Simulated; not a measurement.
# SnPb (model cell, started as NiAs type): phonons and vibrational spectra, part 2 of 2

Wanted: vibrations and spectra of SnPb (model cell, started as NiAs type); the cell is already relaxed. After the zone centre comes a 3×3×2 q mesh on a 12×12×6 k mesh.

DFT LDA, scalar-relativistic, plane waves, PAW; PAW set soft_1.

So far. Step 2 (Linear response at the zone centre): Before it was imposed, the acoustic sum rule was missed by 1.2e-4 eV/Å². Small misses are needed for a sound result but don't prove that mesh and cutoff are converged. The lowest optical mode is real, 54.4 cm⁻¹.

The structure was built from a prototype and need not be the compound's stable phase.

## (3) The dispersion (continued)

The phonon density of states has structure finer than the step of the table below, so its rows give means over 10 cm⁻¹, whole bins alone (the curve runs from -25 to 119 cm⁻¹). Peaks (cm⁻¹: height): 37.0: 0.116, 45.0: 0.132, 61.0: 0.180, 85.0: 0.225, 107.0: 0.209, 111.0: 0.278.

Tetrahedra on a 18×18×8 mesh, mean over bins of 2 cm-1. Interpolated from a 3×3×2 q mesh. The phonon density of states by wavenumber; means over each step:

```
wavenumber (cm⁻¹)  phonon density of states (1/cm⁻¹/cell)
              -20                                  0.0269
              -10                                  0.0275
                0                                  0.0248
               10                                  0.0450
               20                                  0.0651
               30                                  0.0730
               40                                  0.0822
               50                                   0.108
               60                                   0.139
               70                                 0.00786
               80                                  0.0912
               90                                   0.189
              100                                   0.167
              110                                   0.152
```

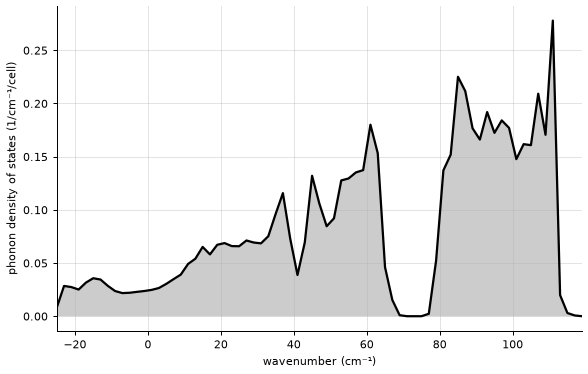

Phonon density of states against wavenumber.

Phonopy on the run's constants, 15x15x7 mesh, Gaussian sigma 2.0 cm-1. Interpolated from a 3×3×2 q mesh. The partial phonon density of states by wavenumber; read off at these points; values in 1/cm⁻¹/cell:

```
wavenumber (cm⁻¹)       Pb       Sn
            -30.0   1.9e-4   1.7e-4
            -20.0   0.0202   0.0160
            -10.0   0.0209   0.0118
              0.0  0.00413  0.00214
             10.0   0.0321   0.0185
             13.1   0.0512   0.0301
             20.0   0.0483   0.0248
             30.0   0.0570   0.0291
             31.9   0.0651   0.0326
             40.0   0.0653   0.0278
             41.3   0.0743   0.0309
             50.0   0.0832   0.0243
             60.0    0.136   0.0140
             61.2    0.138   0.0114
             70.0  0.00430   1.6e-4
             80.0  0.00824   0.0806
             85.3   0.0286    0.169
             90.0   0.0407    0.137
            100.0   0.0516    0.112
            107.3   0.0642    0.125
            110.0   0.0607    0.124
            120.0   8.9e-5   1.6e-4
            130.0        0        0
```

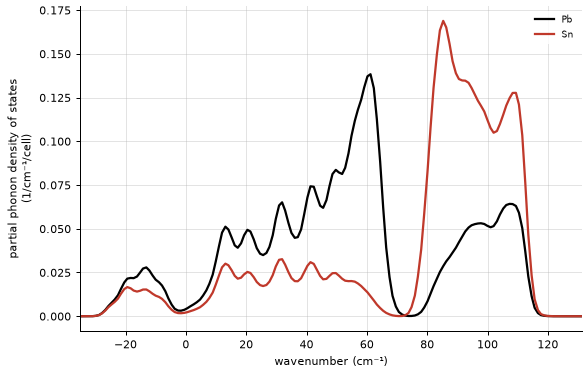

Partial phonon density of states against wavenumber.

Symmetry leaves 6 wavevectors to solve. The lowest mode among them, the acoustic zeros apart, lies at q = (0.333, 0.333, 0) and is imaginary, 24.7i cm⁻¹, so the energy falls along it.

## (4) Another isotope, element Pb, natural mass 207.2 amu

An isotope changes the mass and not the force constants, so no new electronic calculation is needed; the shifts show which modes move this element.

The same force constants with the mass of Pb changed from 207.200 to 203.973 u (phonopy, no LO-TO term). Both lists are sorted by frequency; levels can cross, so a row need not hold one and the same mode. Modes under 3 cm⁻¹ are left out. Isotope shifts, by row, the first 40 of 45 rows:

```
            q  rank  natural mass (cm⁻¹)  changed mass (cm⁻¹)
        0 0 0     4                54.39                54.82
        0 0 0     5                54.39                54.82
        0 0 0     6                 70.6                71.15
        0 0 0     7                 80.6                 80.6
        0 0 0     8                 80.6                 80.6
        0 0 0     9                96.92                 97.2
        0 0 0    10                96.92                 97.2
        0 0 0    11                97.45                97.45
        0 0 0    12                117.8                118.2
     0 0 -0.5     1                 35.4                 35.6
     0 0 -0.5     2                 35.4                 35.6
     0 0 -0.5     3                 35.4                 35.6
     0 0 -0.5     4                 35.4                 35.6
     0 0 -0.5     5                51.57                51.87
     0 0 -0.5     6                51.57                51.87
     0 0 -0.5     7                88.61                 88.8
     0 0 -0.5     8                88.61                 88.8
     0 0 -0.5     9                88.61                 88.8
     0 0 -0.5    10                88.61                 88.8
     0 0 -0.5    11                 92.6                 92.8
     0 0 -0.5    12                 92.6                 92.8
   0 0.3333 0     1                -14.3               -14.37
   0 0.3333 0     2                 8.84                 8.88
   0 0.3333 0     3                20.08                20.19
   0 0.3333 0     4                53.83                54.19
   0 0.3333 0     5                59.17                59.63
   0 0.3333 0     6                63.31                63.74
   0 0.3333 0     7                79.45                79.52
   0 0.3333 0     8                 80.1                 80.1
   0 0.3333 0     9                92.87                92.98
   0 0.3333 0    10                99.33                99.61
   0 0.3333 0    11                101.7                  102
   0 0.3333 0    12                109.3                109.5
0 0.3333 -0.5     1                21.68                21.79
0 0.3333 -0.5     2                21.68                21.79
0 0.3333 -0.5     3                37.13                37.34
0 0.3333 -0.5     4                37.13                37.34
0 0.3333 -0.5     5                 55.1                55.45
0 0.3333 -0.5     6                 55.1                55.45
0 0.3333 -0.5     7                91.53                91.74
```

A mode of this element alone would shift by +0.79 %. The highest zone-centre frequency without the field goes from 117.8 to 118.2 cm⁻¹ (+0.3 %). The product of the frequency ratios over all optical modes at Γ is 1.033; the product rule, (m/m′)^(3k/2) (M′/M)^(3/2) with k = 2 such atoms and M the mass of the cell, gives 1.033.

## (5) Isotope substitution, element Sn, natural mass 118.71 amu

The same for Sn, from 118.71 to 123.91 u.

A mode of this element alone would shift by -2.12 %. The highest zone-centre frequency without the field goes from 117.8 to 116.2 cm⁻¹ (-1.3 %). The product of the frequency ratios over all optical modes at Γ is 0.901; the product rule, (m/m′)^(3k/2) (M′/M)^(3/2) with k = 2 such atoms and M the mass of the cell, gives 0.901.

## (6) Outcome

```
space group (within 0.01 Å)                             : P6_3/mmc
volume per atom                                         : 29.3 Å³
electronic character                                    : no gap on this mesh
highest optical mode at the zone centre (no LO-TO term) : 118 cm⁻¹
lowest optical zone-centre mode                         : 54.4 cm⁻¹
lowest mode on the q mesh (acoustic modes at Γ apart)   : -24.7 cm⁻¹
highest frequency on the path or at a solved wavevector : 118 cm⁻¹
imaginary modes on the 3×3×2 q mesh                     : yes
```

**Reading.** Modes are clearly imaginary (beyond 10i cm⁻¹) at 3 of the 6 irreducible wavevectors, most at q = (0.333, 0.333, 0) (24.7i cm⁻¹), so this structure is not a minimum of the energy. The optical modes at Γ span 54 to 118 cm⁻¹. With no gap, or one that is small against the smearing, the frequencies hang on the k mesh and the smearing, most of all near Kohn anomalies. Spin-orbit coupling is left out, which can matter for the heavy elements here. The PAW files were made for PBE and serve the other functionals too. The starting cell was built on a prototype and not taken from a measurement, so the phase need not exist. These are harmonic frequencies at zero temperature: anharmonic shifts, linewidths and thermal expansion are left out.

The run (DFPT phonons, LDA, SnPb, 4 atoms, k-mesh 12×12×6, cutoff 420 eV, q-mesh 3×3×2) took 26 min on 4 threads of Arm Neoverse V1, shared host.

[Logs are printed without paths, hosts, clocks, repeated set-up lines and the standing remarks that a program may print on its own settings, such as how far it seeks lower states.]

[Hosts, paths, dates, database ids (printed as entryN), source tags and the programs' standing remarks are cut or masked in the printed files.]
